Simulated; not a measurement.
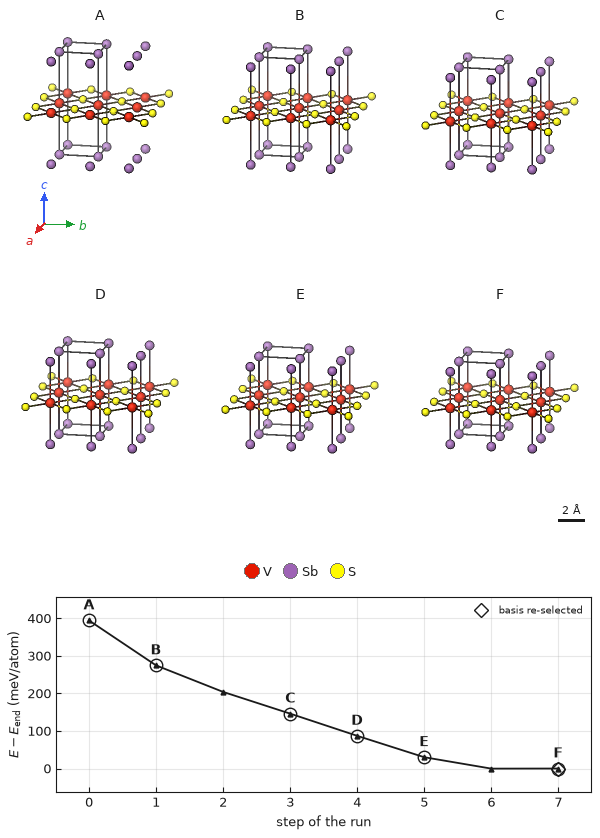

Frames of a relaxation of solid VSbS (a generated structure, set up in P4/mmm) (coarse preliminary run), marked on the history of the run. The picture is a ball-and-stick view of the cell of the calculation, repeated 2 × 2 × 1 with one cell outlined, seen slightly off an axis.

Method: DFT PBE, scalar-relativistic, plane waves, PAW. Set-up: plane-wave cutoff 420 eV; k-point mesh 6 × 6 × 2; occupations gaussian; smearing width 0.1 eV; collinear spin; cell and atoms relaxed; force threshold 0.04 eV/Å; at most 70 steps.

### Describe the path.

Over 6 accepted moves (7 points after the start) the energy falls by 394 meV per atom. All forces vanish by symmetry, so only the cell relaxes. The pressure goes from 7.04 to −0.30 GPa. At 1 point the geometry stayed and the basis and grid were re-selected for the new cell (energy shift of 0.3 meV per atom at most each time). No atom moves by more than 0.005 Å relative to the cell. Cell: a = b 3.112 → 3.282 Å (+5.4 %), c 8.309 → 5.867 Å (−29.4 %). Volume −21.5 %. Near-neighbour distances that change, for instance: Sb–V 4.154 → 2.933 Å, S–V 2.201 → 2.321 Å. New bonds form: Sb–V (4.15 → 2.93 Å). The space group stays P4/mmm (No. 123). Cost: 80 s on 1 thread of Arm Neoverse N1 (shared host), peak memory 0.39 GiB. From step 0 to 1: volume +0.4 %, energy −120 meV per atom. From step 1 to 3: volume −6.2 %, energy −128 meV per atom. From step 3 to 4: volume −5.3 %, energy −59.1 meV per atom. From step 4 to 5: volume −5.9 %, energy −56.9 meV per atom. From step 5 to 7: volume −6.5 %, energy −30.1 meV per atom.

Limits of the set-up: the k-point mesh is coarse for a cell with partly filled bands.
